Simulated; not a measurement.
# Electron bands of 1T-PdS₂ monolayer in an electric field

1T-PdS₂ monolayer, with a = 3.512 Å in the plane. Calculated with the PBE functional (a plane-wave cutoff of 420 eV and 18 × 18 × 1 k-points). The field stands at right angles to the layer. Each panel has its zero at its own valence-band top.

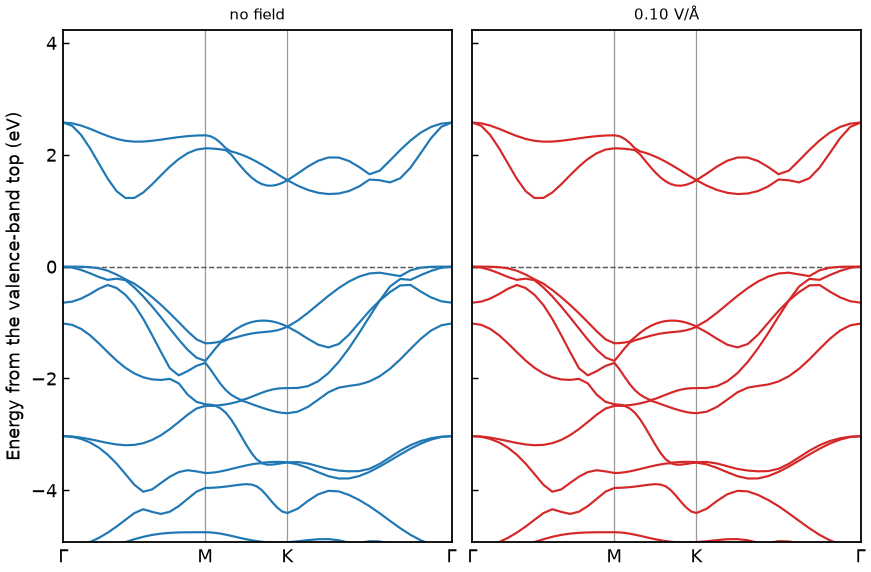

| field | gap on the path (eV) | smallest vertical gap (eV) | valence top | conduction bottom |
| --- | --- | --- | --- | --- |
| no field | 1.23 | 1.45 | Γ | between Γ and M (about 44 % of the way from Γ) |
| 0.10 V/Å | 1.23 | 1.45 | Γ | between Γ and M (about 44 % of the way from Γ) |

The gap on this path changes by less than 0.01 eV. PBE as a rule gives too small a gap, so the measured one is probably larger. The run leaves out spin–orbit coupling, which splits some of these bands by up to a few tenths of an eV.

Measured cost of the runs behind these results (PBE-D3(BJ), PdS2, 3 atoms, k-mesh 18×18×1, cutoff 420 eV), all on 2 threads of Intel Xeon Platinum 8488C (Sapphire Rapids), shared host:

| run | wall time |
| --- | --- |
| SCF, bands and DOS | 8.9 s |
| SCF and bands | 11 s |
